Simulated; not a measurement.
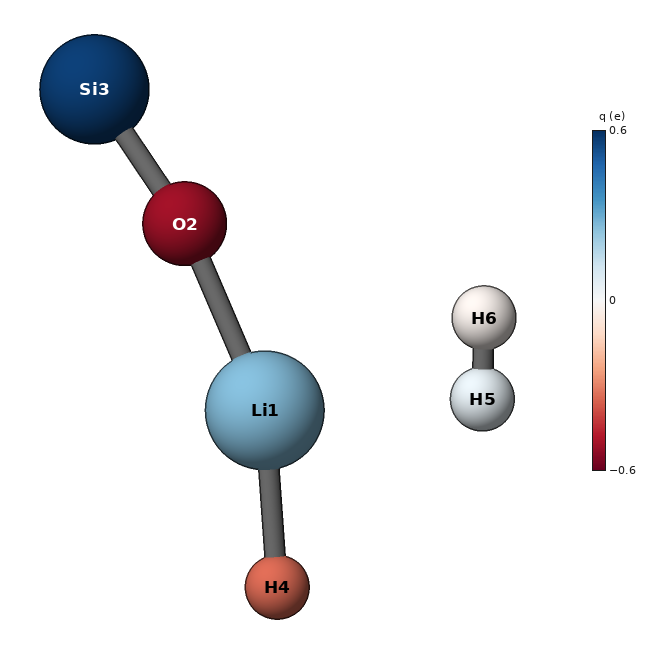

Atoms are coloured by their Mulliken charges. The computed structure is the end point of a PBE0-D4/def2-TZVP optimisation. No frequency run is at hand to confirm it as a minimum. Properties computed with RKS PBE0-D4/def2-TZVP.

**Which atom carries the highest charge (most positive or least negative)?**

Si3 (0.56 e).

**And the lowest?**

O2 (−0.51 e).

Give the Mulliken charges atom by atom.

```
atom  value (e)
 Li1       0.26
  O2      −0.51
 Si3       0.56
  H4      −0.34
  H5       0.05
  H6      −0.03
```

Mulliken values depend strongly on the basis set and can even reverse the polarity of a bond.

Cost: the PBE0-D4/def2-TZVP run behind this (6 atoms in its input) took 8.5 s of wall time on 2 threads of AMD EPYC 9B45. The host was shared, so the time is rough. The program was a development build.
